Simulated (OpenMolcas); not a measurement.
# BN (SMILES B#N): a chain of runs

Aim: a single-point energy (UHF/STO-3G), then the energy (CASSCF(4,4)/STO-3G), then the energy (CASPT2(4,4)/STO-3G), then the energy (SC-NEVPT2(4,4)/STO-3G), then a single-point energy (MRCI(4,4)/STO-3G) of BN. 

The results are computed with OpenMolcas 26.06.

2 further runs of the same task are left out: 1 that didn't finish, 1 set aside as unsound or not needed.

**1. The molecule**

BN: 2 atoms, total charge 0, spin state triplet. As SMILES, `B#N`. The B1–N2 distance was set to 3.289 Å, away from the relaxed value.

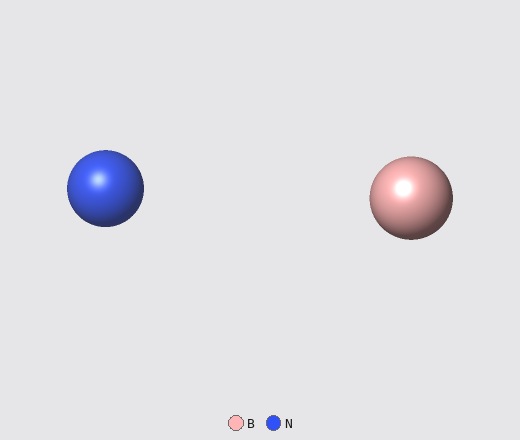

The structure, seen from a chosen angle (boron pink, nitrogen blue).

**2. A single-point energy at UHF/STO-3G (run 1)**

Input file coord.xyz:

```xyz
2

B      0.000000     0.000000    -1.996750
N      0.000000     0.000000     1.291950
```

Input file step1.inp:

```
* BN Hartree-Fock

&gateway
 baslib=$CurrDir
 coord=coord.xyz
 basis=STO-3G
 group=NoSym

&seward

&scf
 uhf
 spin=3
 scramble=0.25
 prorbitals=1 1
```

The basis set STO-3G is read from a file made from the Basis Set Exchange's data (not shown).

The run is started by

```console
$ export MOLCAS_MEM=1860
$ pymolcas step1.inp > step1.log
```

Standard output, cut to the lines that bear on the results:

```text
--- Start Module: gateway ---
[...]
--- Stop Module: gateway /rc=_RC_ALL_IS_WELL_ ---
--- Start Module: seward ---
[...]
      Basis functions           10
--- Stop Module: seward /rc=_RC_ALL_IS_WELL_ ---
--- Start Module: scf ---
[...]
       Convergence after  64 Iterations
[...]
::    Total SCF energy                                -77.7859133943
[...]
      Total spin, S                                     1.3028939005
[...]
      Total electronic charge=   12.000000
      Total            charge=   -0.000000
[...]
      Dipole Moment (debye):
      Origin of the operator (angstrom)=    0.0000    0.0000   -0.1556
                   X= -1.3958E-03               Y=  9.8717E-04               Z=  3.5410E-02           Total=  3.5451E-02
      Quadrupole Moment (debye*angstrom):
[...]
--- Stop Module: scf /rc=_RC_ALL_IS_WELL_ ---
[...]
```

It took 2.8 s on 1 thread of Arm Neoverse V1, shared host; peak memory 0.37 GiB.

**3. A single-point energy at CASSCF(4,4)/STO-3G (run 2)**

coord.xyz is that of step 2.

Input file step2.input:

```
* BN CASSCF
>>> EXPORT MOLCAS_PRINT=2

&GATEWAY
 BASLIB=$CurrDir
 COORD=coord.xyz
 BASIS=STO-3G
 GROUP=NoSym

&SEWARD

&RASSCF
 FILEORB=$CurrDir/step1.UnaOrb
 SPIN=3
 NACTEL=4 0 0
 INACTIVE=4
 RAS2=4
 ORBLISTING=Nothing
```

The basis set STO-3G is read from a file made from the Basis Set Exchange's data (not shown).

The run is started by

```console
$ export MOLCAS_MEM=1860
$ pymolcas step2.input > step2.log
```

Standard output, cut to the lines that bear on the results:

```text
--- Start Module: gateway ---
[...]
--- Stop Module: gateway /rc=_RC_ALL_IS_WELL_ ---
--- Start Module: seward ---
[...]
      Basis functions           10
--- Stop Module: seward /rc=_RC_ALL_IS_WELL_ ---
--- Start Module: rasscf ---
[...]
      Number of active orbitals                  4
[...]
      Spin quantum number                      1.0
[...]
      Active orbitals                            4
[...]
      Number of CSFs                            15
[...]
      Number of root(s) required                 1
[...]
      Convergence after  6 iterations
[...]
      printout of CI-coefficients larger than  0.05 for root  1
      energy=     -77.868030
      conf/sym  1111     Coeff  Weight
             4  u20u   0.57115 0.32621
             6  uduu   0.40772 0.16623
             9  uudu  -0.23540 0.05541
            10  uuud  -0.33347 0.11120
            12  u02u  -0.58390 0.34094
      Natural orbitals and occupation numbers for root  1
      sym 1:   1.000000   0.985269   1.014731   1.000000
      ************************************************************************************************************************
      *                                                    Final results                                                     *
[...]
::    RASSCF root number  1 Total energy:    -77.86803014
[...]
      Total electronic charge=   12.000000
      Total            charge=   -0.000000
[...]
      Dipole Moment (debye):
      Origin of the operator (angstrom)=    0.0000    0.0000   -0.1556
                   X=  3.2134E-04               Y=  5.0121E-04               Z=  2.7049E-02           Total=  2.7055E-02
      Quadrupole Moment (debye*angstrom):
[...]
--- Stop Module: rasscf /rc=_RC_ALL_IS_WELL_ ---
[...]
```

Wall time 1.7 s (1 thread of Arm Neoverse V1, shared host); peak memory 0.37 GiB.

**4. A single-point energy at CASPT2(4,4)/STO-3G (run 3)**

coord.xyz is that of step 3.

Input file step3.inp:

```
&GATEWAY
  BasLib = $CurrDir
  Coord = coord.xyz
  Basis = STO-3G
  Group = NoSym

&SEWARD

&RASSCF
  FileOrb = $CurrDir/step2.RasOrb
  Spin = 3
  Nactel = 4 0 0
  Inactive = 4
  Ras2 = 4
  OrbListing = Nothing

&CASPT2
  Imaginary = 0.1
  Frozen = 2
```

The basis set STO-3G is read from a file made from the Basis Set Exchange's data (not shown).

The run is started by

```console
$ export MOLCAS_MEM=1860
$ pymolcas step3.inp > step3.log
```

Standard output, cut to the lines that bear on the results:

```text
--- Start Module: gateway ---
[...]
--- Stop Module: gateway /rc=_RC_ALL_IS_WELL_ ---
[...]
      Basis functions           10
[...]
--- Start Module: rasscf ---
[...]
      Number of active orbitals                  4
[...]
      Spin quantum number                      1.0
[...]
      Active orbitals                            4
[...]
      Number of CSFs                            15
[...]
      Number of root(s) required                 1
[...]
      Convergence after  4 iterations
[...]
      printout of CI-coefficients larger than  0.05 for root  1
      energy=     -77.868030
      conf/sym  1111     Coeff  Weight
             4  u20u   0.57115 0.32621
             6  uduu   0.40772 0.16623
             9  uudu  -0.23540 0.05541
            10  uuud  -0.33347 0.11120
            12  u02u  -0.58390 0.34094
      Natural orbitals and occupation numbers for root  1
      sym 1:   1.000000   0.985267   1.014733   1.000000
      ************************************************************************************************************************
      *                                                    Final results                                                     *
[...]
::    RASSCF root number  1 Total energy:    -77.86803015
[...]
      Total electronic charge=   12.000000
      Total            charge=   -0.000000
[...]
      Dipole Moment (debye):
      Origin of the operator (angstrom)=    0.0000    0.0000   -0.1556
                   X=  2.9846E-04               Y=  5.1226E-04               Z=  2.7130E-02           Total=  2.7137E-02
      Quadrupole Moment (debye*angstrom):
[...]
--- Stop Module: rasscf /rc=_RC_ALL_IS_WELL_ ---
--- Start Module: caspt2 ---
[...]
 ###    WARNING: User changed nr of frozen orbitals.                         ###
 ###############################################################################
[...]
      E2 (Variational):          -0.0187505380
      Total energy:             -77.8867806876
[...]
      Reference weight:           0.98654
[...]
::    CASPT2 Root  1     Total energy:    -77.88678069
[...]
--- Stop Module: caspt2 /rc=_RC_ALL_IS_WELL_ ---
[...]
```

Run time: 1.8 s. Hardware: 1 thread of Arm Neoverse V1, shared host; peak memory 0.37 GiB.

**5. The energy at SC-NEVPT2(4,4)/STO-3G (run 4)**

coord.xyz is that of step 4.

Input file step4.inp:

```
&GATEWAY
 BasLib = $CurrDir
 Coord = coord.xyz
 Basis = STO-3G
 Group = NoSym

&SEWARD

&RASSCF
 FileOrb = $CurrDir/step2.RasOrb
 Spin = 3
 Nactel = 4 0 0
 Inactive = 4
 Ras2 = 4
 OrbListing = Nothing

&CASPT2
 SC-NEVPT2
 Frozen = 2
```

The basis set STO-3G is read from a file made from the Basis Set Exchange's data (not shown).

The run is started by

```console
$ export MOLCAS_MEM=1860
$ pymolcas step4.inp > step4.log
```

Standard output, cut to the lines that bear on the results:

```text
--- Start Module: gateway ---
[...]
--- Stop Module: gateway /rc=_RC_ALL_IS_WELL_ ---
[...]
      Basis functions           10
[...]
--- Start Module: rasscf ---
[...]
      Number of active orbitals                  4
[...]
      Spin quantum number                      1.0
[...]
      Active orbitals                            4
[...]
      Number of CSFs                            15
[...]
      Number of root(s) required                 1
[...]
      Convergence after  4 iterations
[...]
      printout of CI-coefficients larger than  0.05 for root  1
      energy=     -77.868030
      conf/sym  1111     Coeff  Weight
             4  u20u   0.57115 0.32621
             6  uduu   0.40772 0.16623
             9  uudu  -0.23540 0.05541
            10  uuud  -0.33347 0.11120
            12  u02u  -0.58390 0.34094
      Natural orbitals and occupation numbers for root  1
      sym 1:   1.000000   0.985267   1.014733   1.000000
      ************************************************************************************************************************
      *                                                    Final results                                                     *
[...]
::    RASSCF root number  1 Total energy:    -77.86803015
[...]
      Total electronic charge=   12.000000
      Total            charge=   -0.000000
[...]
      Dipole Moment (debye):
      Origin of the operator (angstrom)=    0.0000    0.0000   -0.1556
                   X=  2.9846E-04               Y=  5.1226E-04               Z=  2.7130E-02           Total=  2.7137E-02
      Quadrupole Moment (debye*angstrom):
[...]
--- Stop Module: rasscf /rc=_RC_ALL_IS_WELL_ ---
--- Start Module: caspt2 ---
[...]
 ###    WARNING: User changed nr of frozen orbitals.                         ###
 ###############################################################################
[...]
      E2 (Variational):          -0.0187254984
[...]
      E2 (Variational):          -0.0187253386
      Total energy:             -77.8867554882
[...]
      Reference weight:           0.98643
[...]
::    SC-NEVPT2 Root  1     Total energy:    -77.88675549
[...]
--- Stop Module: caspt2 /rc=_RC_ALL_IS_WELL_ ---
[...]
```

Run time: 1.8 s. Hardware: 1 thread of Arm Neoverse V1, shared host; peak memory 0.37 GiB.

**6. A single-point energy at MRCI(4,4)/STO-3G (run 5)**

coord.xyz is that of step 5.

Input file step5.inp:

```
&GATEWAY
 BasLib = $CurrDir
 Coord = coord.xyz
 Basis = STO-3G
 Group = NoSym

&SEWARD

&RASSCF
 FileOrb = $CurrDir/step2.RasOrb
 Spin = 3
 Nactel = 4 0 0
 Inactive = 4
 Ras2 = 4
 OrbListing = Nothing

&MOTRA
 LumOrb
 Frozen = 2

&GUGA
 Electrons = 8
 Spin = 3
 Inactive = 2
 Active = 4
 CIAll = 1

&MRCI
 SDCI
```

The basis set STO-3G is read from a file made from the Basis Set Exchange's data (not shown).

The run is started by

```console
$ export MOLCAS_MEM=1860
$ pymolcas step5.inp > step5.log
```

Standard output, cut to the lines that bear on the results:

```text
--- Start Module: gateway ---
[...]
--- Stop Module: gateway /rc=_RC_ALL_IS_WELL_ ---
[...]
      Basis functions           10
[...]
      Number of active orbitals                  4
[...]
      Spin quantum number                      1.0
[...]
      Active orbitals                            4
[...]
      Number of CSFs                            15
[...]
      Number of root(s) required                 1
[...]
      Convergence after  4 iterations
[...]
      printout of CI-coefficients larger than  0.05 for root  1
      energy=     -77.868030
      conf/sym  1111     Coeff  Weight
             4  u20u   0.57115 0.32621
             6  uduu   0.40772 0.16623
             9  uudu  -0.23540 0.05541
            10  uuud  -0.33347 0.11120
            12  u02u  -0.58390 0.34094
      Natural orbitals and occupation numbers for root  1
      sym 1:   1.000000   0.985267   1.014733   1.000000
      ************************************************************************************************************************
      *                                                    Final results                                                     *
[...]
::    RASSCF root number  1 Total energy:    -77.86803015
[...]
      Dipole Moment (debye):
      Origin of the operator (angstrom)=    0.0000    0.0000   -0.1556
                   X=  2.9846E-04               Y=  5.1226E-04               Z=  2.7130E-02           Total=  2.7137E-02
      Quadrupole Moment (debye*angstrom):
[...]
      *** WARNING: Default frozen orbitals is overwritten by user input.
      *** Default values:   2
[...]
--- Start Module: guga ---
[...]
--- Stop Module: guga /rc=_RC_ALL_IS_WELL_ ---
--- Start Module: mrci ---
[...]
       (But an ACPF correction will be computed)
       USE THE DEFAULT ACPF G-VALUE GFAC=  0.25000000000000000
[...]
                      CI ENERGY:   -77.90812795
[...]
                ACPF CORRECTION:    -0.00186966
[...]
      Total electronic charge=   12.000000
      Total            charge=    0.000000
[...]
     ACPF CORRECTION:     -0.00186966
[...]
  CI State   1     Total energy:    -77.90812795     QDav:     -0.00253224     QACPF:     -0.00186966
[...]
--- Stop Module: mrci /rc=_RC_ALL_IS_WELL_ ---
[...]
```

Run time: 1.9 s. Hardware: 1 thread of Arm Neoverse V1, shared host; peak memory 0.37 GiB.

**7. Summary of results**

```
                                                    quantity         value
                             run 1, UHF/STO-3G: total energy  -77.78591 Eh
                            run 1, UHF/STO-3G: dipole moment        0.04 D
       run 1, UHF/STO-3G: HOMO energy (highest over α and β)      -5.45 eV
        run 1, UHF/STO-3G: LUMO energy (lowest over α and β)       7.29 eV
                                     run 1, UHF/STO-3G: ⟨S²⟩         3.000
                     run 2, CASSCF(4,4)/STO-3G: total energy  -77.86803 Eh
   run 2, CASSCF(4,4)/STO-3G: dipole moment (CASSCF density)        0.03 D
                     run 3, CASPT2(4,4)/STO-3G: total energy  -77.88678 Eh
   run 3, CASPT2(4,4)/STO-3G: dipole moment (CASSCF density)        0.03 D
                  run 4, SC-NEVPT2(4,4)/STO-3G: total energy  -77.88676 Eh
run 4, SC-NEVPT2(4,4)/STO-3G: dipole moment (CASSCF density)        0.03 D
                       run 5, MRCI(4,4)/STO-3G: total energy  -77.90813 Eh
     run 5, MRCI(4,4)/STO-3G: dipole moment (CASSCF density)        0.03 D
```

**Reading.** ⟨S²⟩ (run 1, UHF/STO-3G) is 3.00 where a pure triplet has 2.00: the reference is spin-contaminated. The run (run 1, UHF/STO-3G) may have ended on a state above the lowest.
